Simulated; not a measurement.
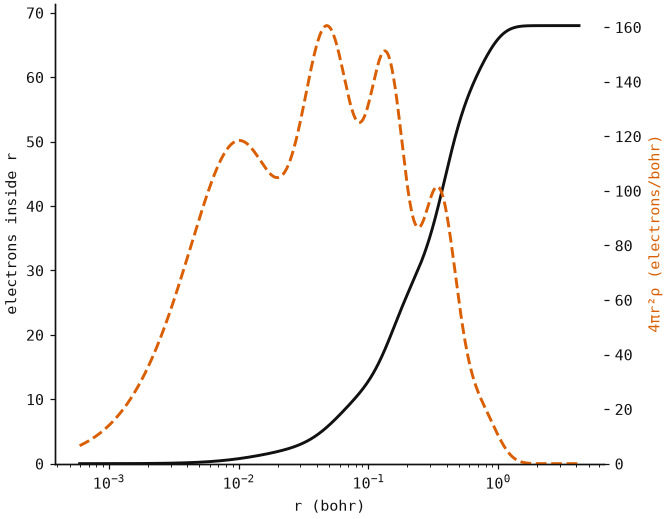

Po¹⁶⁺ (Z = 84, 68 electrons) in the configuration [Xe] 4f14. The calculation used the in-house radial solver at this level: scalar-relativistic Kohn-Sham, LB94 model potential, spin-unpolarised, spherical densities, finite nucleus.

The plot shows the number of electrons inside radius r (solid) and the radial density 4πr²ρ (dashed).

What does the plot show?

The count levels off at 68 electrons. Half of them lie within 0.285 bohr, 90 % within 0.722 bohr and 99 % within 1.20 bohr. The radial density has minima at 0.0199, 0.0852 and 0.243 bohr, where the count stands at 1.9, 10.9 and 30.2; these part the shells that the density resolves.

Cost: the run behind this took 4 s (wall time) on one thread (processor not recorded).
